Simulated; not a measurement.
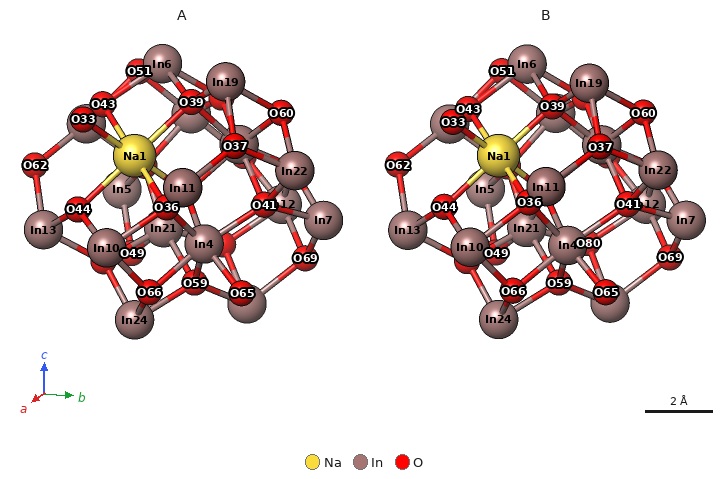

Two geometries of a defect cell of composition NaIn31O48, drawn at one scale. One is the start of a relaxation, the other its converged end. A ball-and-stick model of the atoms within 5.0 Å of the atom that moves most (axes of the cell of the calculation (origin shifted)), seen slightly off an axis.

These are results of DFT, PBEsol, PAW, plane waves, not measurements. (plane-wave cutoff 420 eV; k-point mesh 1 × 1 × 1; mesh shifted by (0.25, 0.25, 0.25); collinear spin; atoms relaxed in a fixed cell; force threshold 0.03 eV/Å; at most 80 steps)

Which geometry has the lower energy?

Structure A is the relaxed one. The atoms of the start lie slightly off their symmetric places, so part of the fall in energy undoes that. The energy falls by 1.175 eV per cell of the calculation in 3 geometry steps. The largest force component goes from 1.1 to 0.012 eV/Å. The largest moves, 0.20 Å, are those of O atoms. By element the largest moves are O 0.20 Å, In 0.08 Å, Na 0.02 Å. The lattice vectors keep their values. Among the contacts that change: Na–O 2.153 → 2.340 Å, Na–O 2.180 → 2.340 Å, In–O 2.295 → 2.175 Å, Na–O 2.233 → 2.341 Å. Bond angles that change, for instance: O–In–O 78.3° → 87.0°, Na–O–In 127.9° → 120.0°, O–In–O 80.7° → 86.9°.

Cost: the PBEsol relaxation behind this (80 atoms in its input) needed 5.9 s of wall time on one NVIDIA GB200 GPU, with 8 threads of Arm Neoverse V2. Launch command: `dft run in.yaml --threads 8 --pin off --max-ram 118750MiB --runs-dir r --events-out ev --progress --plain --backend cuda --devices 0, --max-vram 170GiB`. The host was shared, and the program was a development build.
